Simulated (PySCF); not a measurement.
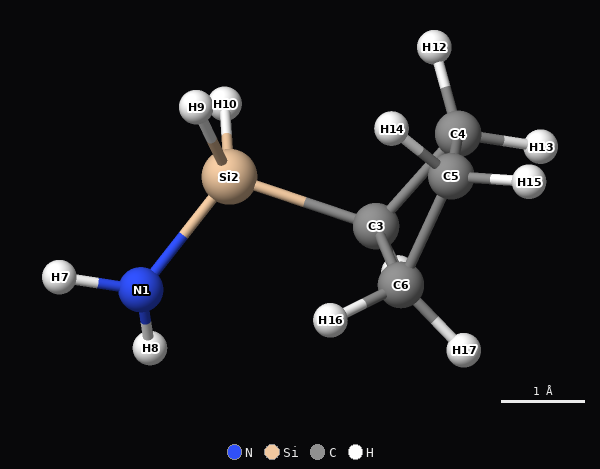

Figure 1. The input geometry (ball-and-stick view, seen at a tilt; atoms are numbered from 1 in the order of the input). Bond lengths as drawn: C–C 1.54 to 1.55 Å, C–H 1.10 Å, C–Si 1.88 Å, H–N 1.01 Å, H–Si 1.50 to 1.51 Å and N–Si 1.74 Å.

NMR shielding calculation of C₄H₁₁NSi

The run: NMR shielding calculation of C₄H₁₁NSi, SMILES N[SiH2]C1CCC1. Method and program: GIAO WP04/pcSseg-1 NMR shielding, non-relativistic, gas phase (PySCF 2.14.0).

The geometry comes from this level: PBE0-D3(BJ)/def2-SVP. Figures and captions count atoms from 1; the log counts them from 0 in places.

**Input file**
```
{"job": {"kind": "nmr", "xc": "WP04", "basis": "pcSseg-1", "pop": false}, "charge": 0, "multiplicity": 1}
N      2.506254     0.838083     0.510822
Si     1.369423    -0.472336     0.600147
C      0.023405    -0.222173    -0.687813
C     -1.238877    -1.090187    -0.444844
C     -1.921974     0.140412     0.182059
C     -0.848913     1.038242    -0.463718
H      3.125272     1.001538     1.297412
H      3.004961     0.995025    -0.358921
H      0.798754    -0.438068     1.984398
H      1.943211    -1.849145     0.394259
H      0.479836    -0.318506    -1.688527
H     -1.137008    -1.991309     0.183190
H     -1.715900    -1.394159    -1.389842
H     -1.845383     0.135723     1.279927
H     -2.971725     0.328369    -0.088798
H     -0.421346     1.849574     0.146519
H     -1.192540     1.472395    -1.415830
```

The first line tells a small driver script what to run in PySCF; the rest is the geometry in Å.

Hardware: 1 CPU thread, shared host.

Run as:
```bash
OMP_NUM_THREADS=1 python <driver script> task.json out
```

**Log**
```
coarse grid: 13856 points
cycle   1  E = -511.7461437435  dE =  3.762e-01  |g| = 8.487e-01  |ddm| = 3.676e+00
cycle   2  E = -511.5283764877  dE =  2.178e-01  |g| = 1.258e+00  |ddm| = 1.817e+00
cycle   3  E = -511.9109077061  dE = -3.825e-01  |g| = 8.665e-02  |ddm| = 1.294e+00
cycle   4  E = -511.9123823169  dE = -1.475e-03  |g| = 3.908e-02  |ddm| = 1.177e-01
cycle   5  E = -511.9127187242  dE = -3.364e-04  |g| = 1.313e-02  |ddm| = 4.253e-02
cycle   6  E = -511.9127571829  dE = -3.846e-05  |g| = 1.969e-03  |ddm| = 1.207e-02
cycle   7  E = -511.9127580558  dE = -8.729e-07  |g| = 6.321e-04  |ddm| = 2.176e-03
final grid: 126848 points
cycle   8  E = -511.9621543564  dE = -5.033e-05  |g| = 9.170e-03  |ddm| = 3.353e-02
cycle   9  E = -511.9621317682  dE =  2.259e-05  |g| = 1.337e-02  |ddm| = 1.855e-02
cycle  10  E = -511.9621748232  dE = -4.305e-05  |g| = 6.708e-04  |ddm| = 1.109e-02
cycle  11  E = -511.9621749025  dE = -7.936e-08  |g| = 2.677e-04  |ddm| = 8.478e-04
cycle  12  E = -511.9621749170  dE = -1.448e-08  |g| = 8.220e-05  |ddm| = 2.593e-04
cycle  13  E = -511.9621749184  dE = -1.404e-09  |g| = 2.029e-05  |ddm| = 8.978e-05
cycle  14  E = -511.9621749185  dE = -9.743e-11  |g| = 4.871e-06  |ddm| = 2.187e-05
```

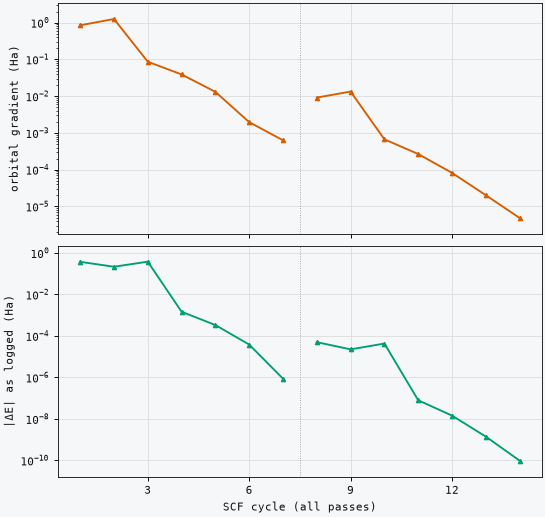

Figure 2. Convergence of the self-consistent field: orbital gradient and size of the energy change against the SCF cycle. The dotted line marks the change from a coarse to the final integration grid. The first 7 cycles use a coarse grid, the final grid takes over at cycle 8, and the field converges after 14 cycles in all.

```
converged SCF energy = -511.9621749185

GIAO shielding tensors (ppm)
atom      isotropic    diamagn.    paramagn.     s11        s22        s33       span
  0 N      244.481     318.375     -73.894    210.727    249.941    272.774     62.047
  1 Si     370.543     882.379    -511.836    330.579    357.418    423.632     93.053
  2 C      150.643     254.875    -104.231    134.954    148.987    167.990     33.036
  3 C      146.678     251.519    -104.841    133.662    143.837    162.536     28.874
  4 C      146.820     252.392    -105.572    130.405    147.450    162.605     32.200
  5 C      145.332     250.470    -105.138    131.061    142.491    162.444     31.383
  6 H       31.378      29.056       2.322     24.232     27.370     42.532     18.299
  7 H       31.805      31.049       0.755     24.520     28.913     41.980     17.460
  8 H       27.778      31.687      -3.909     24.692     27.062     31.580      6.888
  9 H       27.461      30.178      -2.717     23.715     26.211     32.458      8.743
 10 H       30.184      33.265      -3.081     26.373     29.043     35.135      8.763
 11 H       30.092      31.419      -1.328     26.535     28.014     35.725      9.190
 12 H       29.492      30.634      -1.142     26.856     27.168     34.452      7.596
 13 H       29.594      32.005      -2.411     26.590     28.307     33.885      7.295
 14 H       29.845      29.129       0.717     26.487     26.744     36.305      9.818
 15 H       29.565      31.950      -2.385     25.636     28.476     34.585      8.949
 16 H       29.464      31.090      -1.626     26.903     27.262     34.228      7.325
```

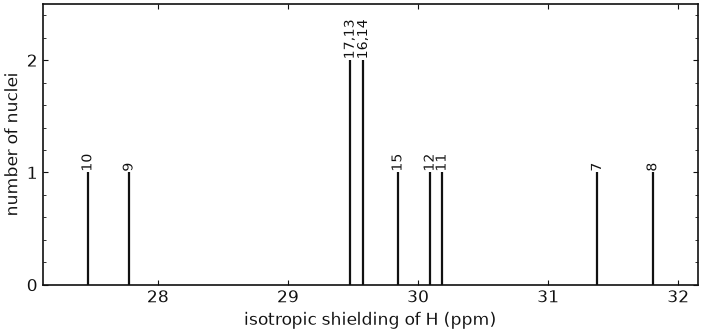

Figure 3. Isotropic shieldings of the hydrogen nuclei in this fixed geometry, labelled by atom number; shielding grows to the right, so chemical shift grows to the left. The least shielded is H10 (27.5 ppm), the most shielded H8 (31.8 ppm).

**Results in brief**

```csv
quantity,value
outcome,converged
total energy,−511.962175 hartree
HOMO,−8.23 eV
LUMO,−0.63 eV
dipole moment,0.99 D
"isotropic shielding, N",244.5 ppm
"isotropic shielding, Si",370.5 ppm
"isotropic shielding, C",145.3 to 150.6 ppm
"isotropic shielding, H",27.5 to 31.8 ppm
wall time,18 s
peak memory,0.76 GiB
```

Hardware: one thread of Arm Neoverse V1. The machine was shared with other jobs.
